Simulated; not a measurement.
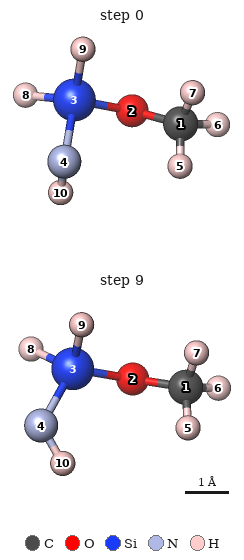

The structure of CH$_{6}$NOSi (multiplicity 2) (coarse preliminary run) before (top) and after (bottom) a relaxation, at one scale.

Style: ball-and-stick. Shown at a tilt.

The start comes from a force field.

The calculation used UKS PBE-D4/def2-SVP.

Input file:
```yaml
crystal:
  periodic: [false, false, false]
  atoms:
    - {symbol: C, position_ang: [-0.414200, 1.287900, 0.439400]}
    - {symbol: O, position_ang: [-0.934800, 0.178000, -0.253300]}
    - {symbol: Si, position_ang: [-0.086000, -1.220400, -0.129600]}
    - {symbol: N, position_ang: [1.658400, -0.843200, -0.608800]}
    - {symbol: H, position_ang: [0.464500, 1.706600, -0.036900]}
    - {symbol: H, position_ang: [-1.222500, 2.130700, 0.326600]}
    - {symbol: H, position_ang: [-0.292800, 1.146500, 1.502100]}
    - {symbol: H, position_ang: [-0.574700, -2.242500, -1.018100]}
    - {symbol: H, position_ang: [-0.052700, -1.659200, 1.336500]}
    - {symbol: H, position_ang: [1.538100, -0.535500, -1.555100]}
basis:
  gaussian: {orbitals: def2-SVP}
magnetization: {spin_polarized: true, initial_magnetization: 1}
hamiltonian: {xc: pbe, dispersion: d4}
relax: {f_tol: 0.03, max_steps: 200}
```

Question: Summarise the run.

Answer: The energy falls by 10.9 kcal/mol in 8 accepted moves (9 points after the start). The largest force component goes from 2.8 to 0.005 eV/Å. The line search rejected the trial step at point 6 of the run, counted from 0. The atom that moves furthest after the best rigid fit is N4 (0.60 Å). Largest moves by element: N 0.60 Å, H 0.44 Å, C 0.16 Å, Si 0.10 Å, O 0.08 Å. Among the contacts that change: Si3–N4 1.848 → 1.755 Å, C1–H6 1.173 → 1.110 Å, Si3–H8 1.440 → 1.501 Å, O2–Si3 1.641 → 1.681 Å. Among the angles between lasting bonds that change: Si3–N4–H10 101.2° → 116.3°, O2–Si3–N4 107.1° → 119.6°, C1–O2–Si3 116.3° → 123.9°. Among other motions, groups turn about Si3–N4 by about 60°.

The run behind this (10 atoms in its input) took 16 s on 4 threads (processor not recorded). The program was a development build.
